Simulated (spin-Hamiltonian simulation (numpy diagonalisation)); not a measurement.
# Magnetometry of isolated spins: Ni²⁺

Computed from a spin Hamiltonian for Ni²⁺ in a powder, as isolated centres without exchange between them. Spin S = 1; g = 2.1962, 2.2037 and 2.1968 along x, y and z; no zero-field splitting. χ is taken as moment over field at 1 T.

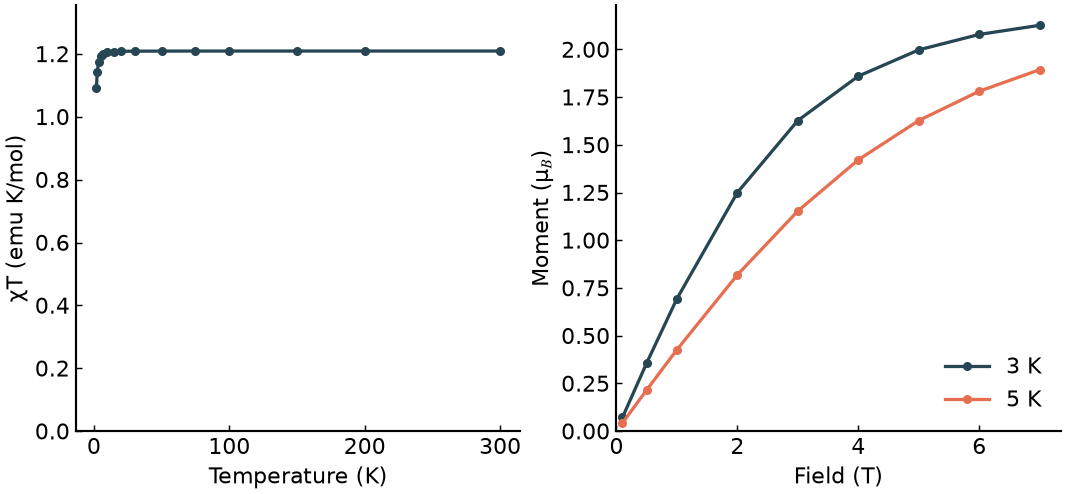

At 300 K χT is 1.209 emu K/mol, an effective moment of 3.11 μ_B. Free spins with S = 1 and these g values give the same: N_A μ_B² g² S(S + 1)/3k_B = 1.209. On cooling to 1.8 K it falls by 9.8 %. The field of 1 T used here begins to saturate the spins at such temperatures, which accounts for it. At 3 K and 7 T the moment is 2.13 μ_B, close to the saturation value g S = 2.20 μ_B.
